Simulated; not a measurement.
# How the atoms of SnO₂ vibrate

A single layer of SnO₂ with a hexagonal cell, 2.0 Å from its lowest to its highest nuclei; a = 3.227 Å in the plane. Drawn are two of the zone-centre modes. The arrows give direction and relative size of each atom's displacement. Modes computed with PBE by linear response (a plane-wave cutoff of 420 eV and 9 × 9 × 1 k-points).

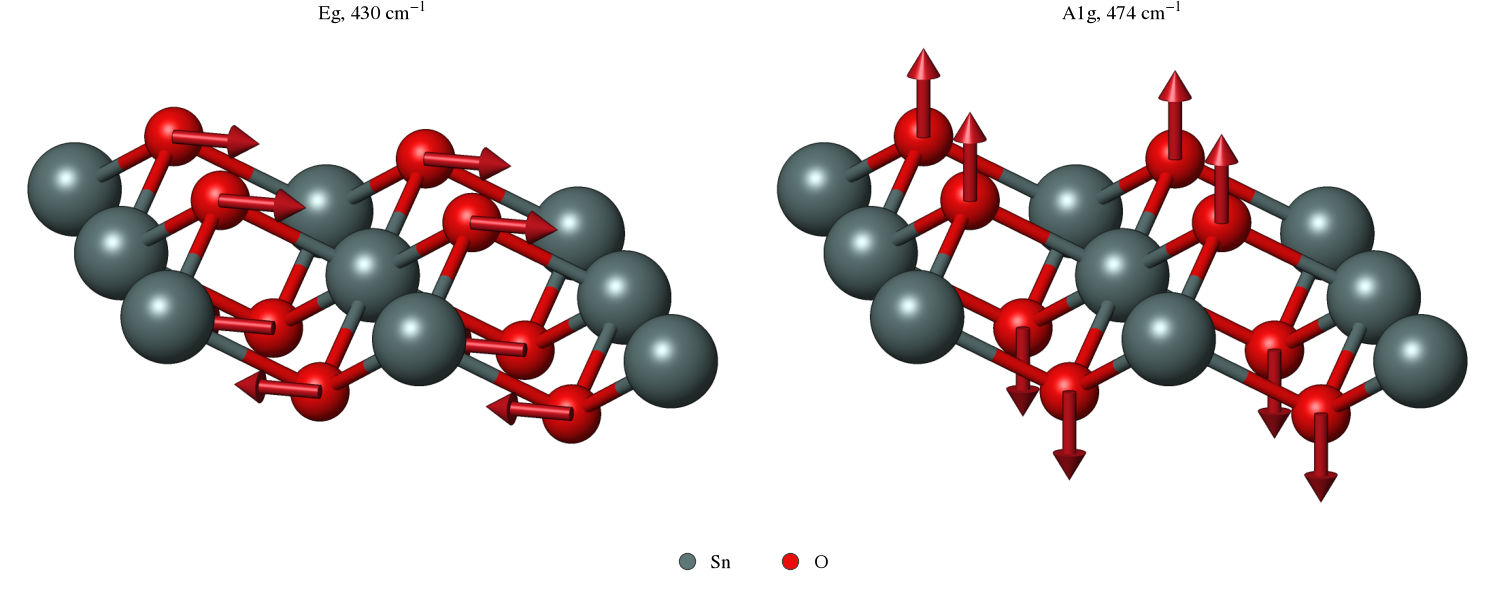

- The Eg mode at 430 cm⁻¹ is twofold, so the motion can also point elsewhere; in it the Sn atom stays at rest and the O atoms move.
- The A1g mode at 474 cm⁻¹: the Sn atom stays at rest and the O atoms move.

Measured cost: 18 s on 4 threads of Arm Neoverse V2, shared host (DFPT phonons, PBE, SnO2, 3 atoms, k-mesh 9×9×1, cutoff 420 eV).
